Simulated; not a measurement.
# BH4NO: what the fields show

```xyz
7

B    -0.5993    0.0505    0.0333
N     0.6257   -0.4431    0.5092
O    -0.7224    0.8545   -1.0663
H     0.1076    1.0637   -1.5007
H    -1.6086   -0.2374    0.6093
H     1.5229   -0.2564    0.0945
H     0.6741   -1.0318    1.3208
```

The reactant side of a reaction path; geometry: PBE0-D4/def2-TZVP.

These are results of RKS PBE0-D4/def2-TZVPP, not measurements.

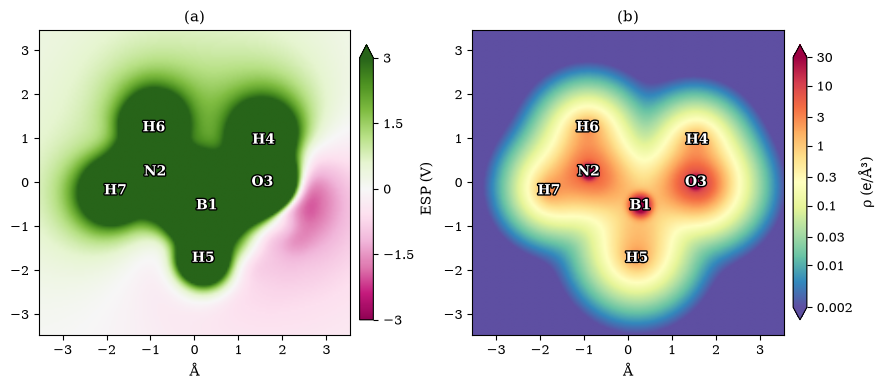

Figure 1. (a) molecular electrostatic potential; (b) electron density on the molecular plane.

### What do the fields say about this system?

- The section cuts through B, N, O and H sites.
- B–O (1.37 Å): ρ is about 2.1 e/Å³ halfway.
- B–N (1.40 Å): the density is about 1.9 e/Å³ at the midpoint.
- O–H (0.96 Å): ρ is about 3.8 e/Å³ halfway.
- N–H (1.00 Å): ρ is about 2.9 e/Å³ halfway.
- B–H (1.20 Å): ρ at the midpoint is about 1.3 e/Å³.
- In this plane, outside the dense part of the molecule, the potential is most negative (−2.0 V) near O3.

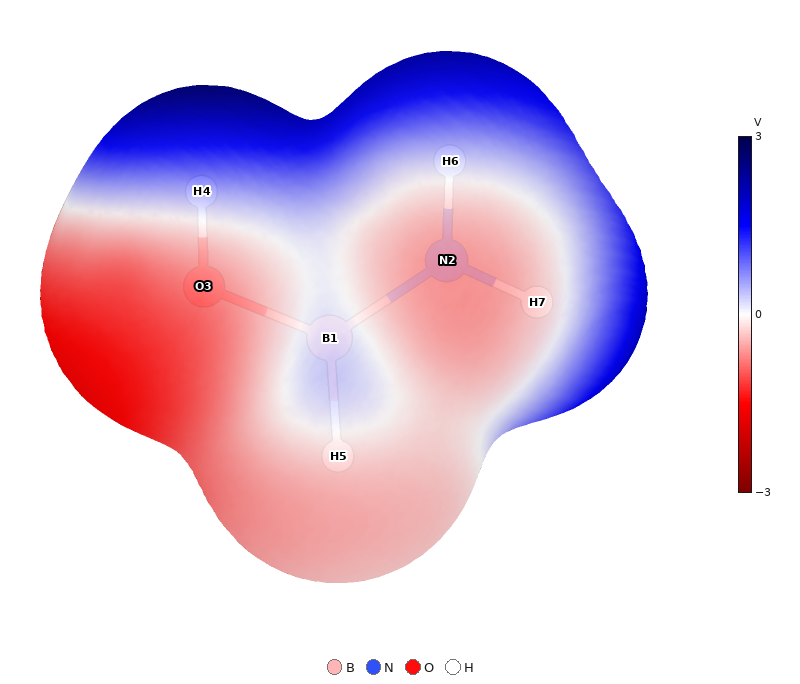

Figure 2. The electrostatic potential painted on the density surface at 0.002 e/bohr³, seen across its widest extent; the colour scale runs from red (negative) to blue (positive).

### Which sites attract a positive test charge, and which a negative one?

A positive charge is drawn to the negative regions and a negative charge to the positive ones. The most negative region (about −1.6 V, or −37 kcal/mol for a unit charge) lies over O3, the most positive (about +2.5 V, or +58 kcal/mol for a unit charge) over H4. O3 is a likely acceptor of a hydrogen bond.

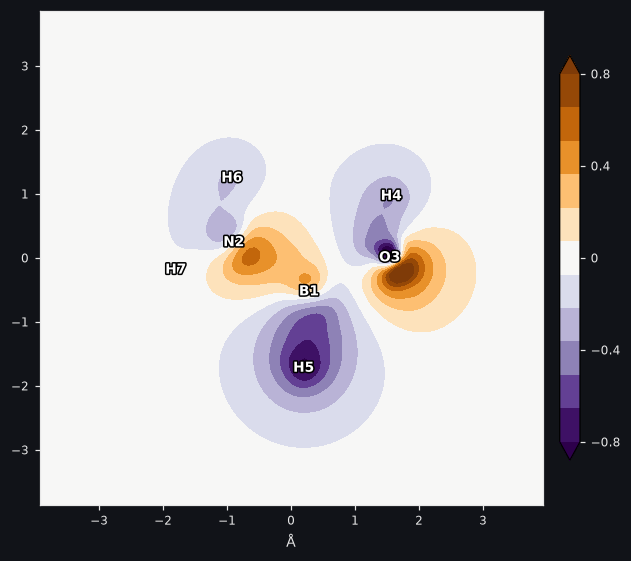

Figure 3. The HOMO−1 on the molecular plane (values in Å⁻³ᐟ²; the overall sign is arbitrary).

### Where does this orbital lie, and at what energy?

Its weight (Hirshfeld) is mainly on H5 (about 30 %), B1 (about 25 %), O3 (about 25 %) and N2 (about 10 %); it is symmetric in the molecular plane (an in-plane orbital: σ, lone-pair or in-plane π type). Its energy is −9.43 eV.

The PBE0-D4/def2-TZVPP run behind this (7 atoms in its input) took 1.2 s (wall time) on 2 threads of Arm Neoverse V2. The command was `dft run in.yaml --threads 2 --pin off --events-out ev --progress --plain --max-ram 4352MiB`. The host was shared, so the time is rough. The program was a development build.
